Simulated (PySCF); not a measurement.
## Electronic structure of C₇H₆MoO₅S (SMILES C[S](C)->[Mo](<-[C-]#[O+])(<-[C-]#[O+])(<-[C-]#[O+])(<-[C-]#[O+])<-[C-]#[O+]) in real space

```xyz
20

Mo    0.5289   -0.0267   -1.1065
S     0.3674   -0.0192    1.4516
C    -0.7611   -1.3432    1.9366
C    -0.6277    1.4079    1.9390
H    -1.7111   -1.2682    1.3888
H    -0.9371   -1.2999    3.0209
H    -0.2711   -2.2930    1.6863
H    -1.5804    1.4254    1.3914
H    -0.8051    1.3804    3.0234
H    -0.0469    2.3052    1.6890
C     0.6708   -0.0410   -3.0844
O     0.7438   -0.0489   -4.2315
C     2.5726   -0.0533   -0.9631
O     3.7148   -0.0621   -0.9105
C    -1.5002    0.0148   -1.2411
O    -2.6443    0.0477   -1.3151
C     0.5623    2.0119   -1.1416
O     0.5801    3.1570   -1.1778
C     0.5093   -2.0677   -1.1170
O     0.4974   -3.2131   -1.1391
```

Geometry: PBE0-D3(BJ)/def2-SVP; core potentials replace the inner electrons of Mo.

Computed with PySCF, CAM-B3LYP/def2-SVPD, SCF density, gas phase, scalar-relativistic core potentials on the heavy atoms.

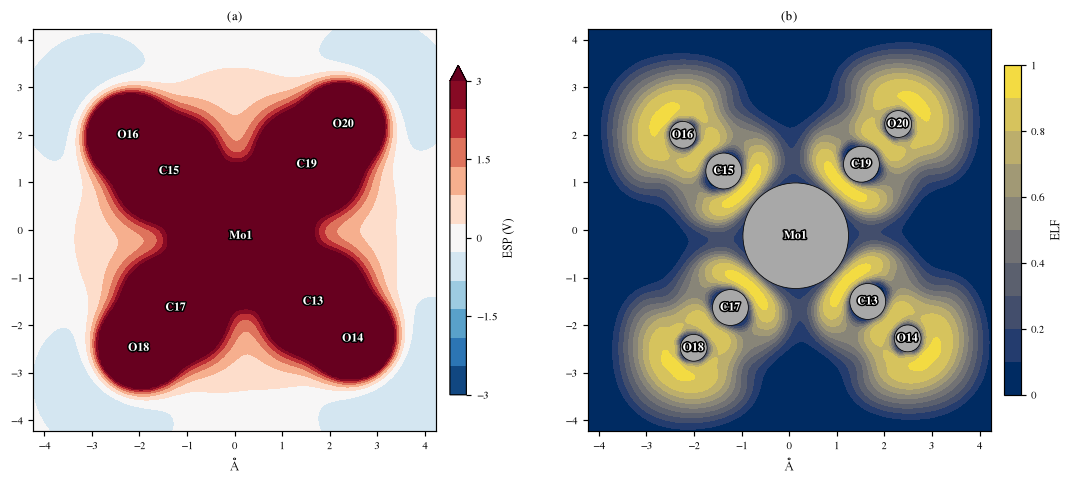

Figure 1. (a) molecular electrostatic potential; (b) ELF on the plane of atoms C15, Mo1 and C17. Grey discs cover the atomic cores in the ELF map.

Question: What do the fields say about this system?

Answer:
- The plane passes through Mo, C and O nuclei.
- C–O (1.14 Å): the ELF peaks at about 0.90 between the atoms; a multiple bond.
- C–Mo (2.03 Å): the ELF peaks at about 0.95 in the valence shell of C, 0.6 Å from its nucleus, and is about 0.15 at the midpoint.
- The ELF also peaks beside O18, O14, O16 and O20, away from the bonds: lone-pair regions.
- In this plane, outside the dense part of the molecule, the potential is most negative (−0.7 V) near O14.

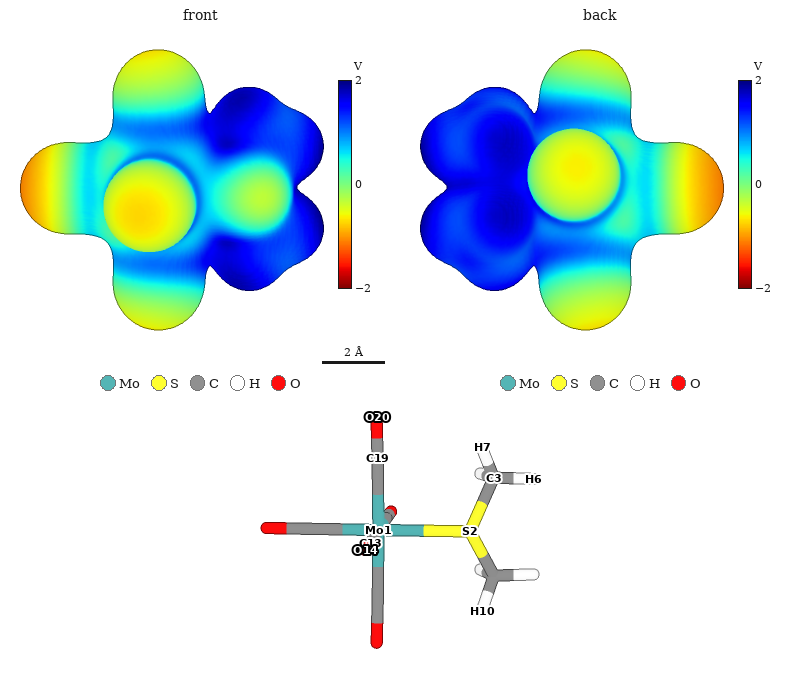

Figure 2. The molecular electrostatic potential painted on the density surface at 0.004 e/bohr³, seen from the front and from behind; red is negative and blue positive. The bare structure is drawn below in the same view.

Question: Describe the electrostatic potential map.

Answer: The most negative region (about −1.1 V) lies over O12, the most positive (about +1.9 V) over H6 and H9. O12 is a likely acceptor of a hydrogen bond.

The TDDFT CAM-B3LYP/def2-SVPD run behind this (20 atoms in its input) took 5.4 min of wall time on 2 threads of Intel Xeon Platinum 8259CL, with a peak memory of 3.4 GiB. The host was shared with other jobs.
